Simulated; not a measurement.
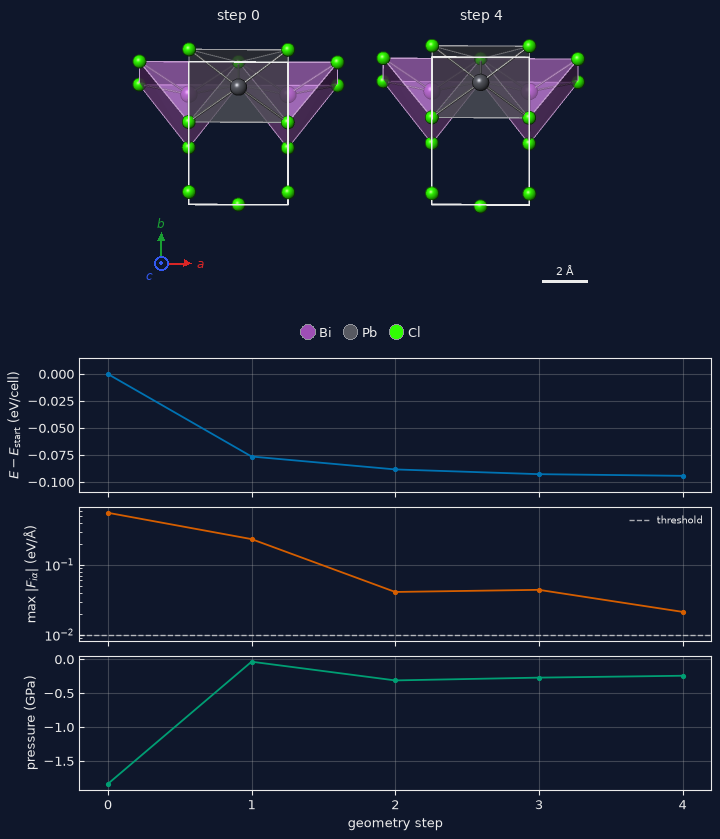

First and last geometry of a relaxation of solid BiPbCl$_{5}$ (a generated structure, set up in P1), with the history of the run. Style: polyhedral. Shown: the cell of the calculation, along the c axis.

Level of theory: DFT PBE, scalar-relativistic, plane waves, PAW.

Input file:
```yaml
crystal:
  lattice:
    - [4.443133535, 0.0078160502, 0.0006001666]
    - [-0.0396653618, 6.405361819, 0.0044876063]
    - [-0.0046513872, -0.4384660685, 9.2903110532]
  atoms:
    - { symbol: Bi, position: [-0.000121066, 0.7729531654, 0.4883888783] }
    - { symbol: Pb, position: [0.5002610816, 0.8239956249, 0.9306880976] }
    - { symbol: Cl, position: [0.9981285005, 0.3992369189, 0.3828633772] }
    - { symbol: Cl, position: [0.9984027845, 0.577975182, 0.7484870966] }
    - { symbol: Cl, position: [0.5002241709, 0.8386129826, 0.2965369034] }
    - { symbol: Cl, position: [0.5011184817, 0.0002547493, 0.6561648494] }
    - { symbol: Cl, position: [0.0019880467, 0.086971377, 0.9968717976] }
basis:
  ecutwfc: 420
kpoints:
  mp_grid: { grid: [6, 4, 4] }
hamiltonian:
  xc: pbe
scf:
  occupations: { method: gaussian, width: 0.02 }
output:
  forces: true
  stress: true
  eigenvalues: true
relax:
  adjacent_minimum: "off"
  f_tol: 0.01
  max_steps: 30
  cell: { stress_tol: 0.1, fix: [volume] }
```

Command:
```bash
dft run input.yaml --threads 4 --pin off --max-ram 8192MiB --backend cpu --events-out ev --progress --plain --runs-dir out
```

> Read the history and describe the run.

The run was cut off at its time limit before the relaxation converged, so the last structure is only a point on the way. After 4 geometry steps the energy has fallen by 94.2 meV per cell of the calculation. The largest force component goes from 0.56 to 0.021 eV/Å. The pressure goes from −1.84 to −0.24 GPa. The atom that moves furthest relative to the cell is Cl3 (0.11 Å roughly along [0 3 1]). Largest moves by element: Cl 0.11 Å, Pb 0.04 Å, Bi 0.03 Å. The drawn cell changes at constant volume: a 4.443 → 4.365 Å (−1.8 %), b 6.405 → 6.634 Å (+3.6 %), c 9.301 → 9.141 Å (−1.7 %). Near-neighbour distances that change, for instance: Pb2–Cl6 2.839 → 2.773 Å, Bi1–Cl3 2.545 → 2.482 Å, Pb2–Cl7 2.838 → 2.778 Å, Bi1–Cl4 2.774 → 2.715 Å. The space group stays P1 (No. 1).

Cost: the PBE fixed-volume relaxation behind this (7 atoms in its input) was stopped at its time limit after 60 s of wall time on 4 threads of Arm Neoverse V2, with a peak memory of 0.83 GiB. The host was shared with other jobs. The program was a development build.
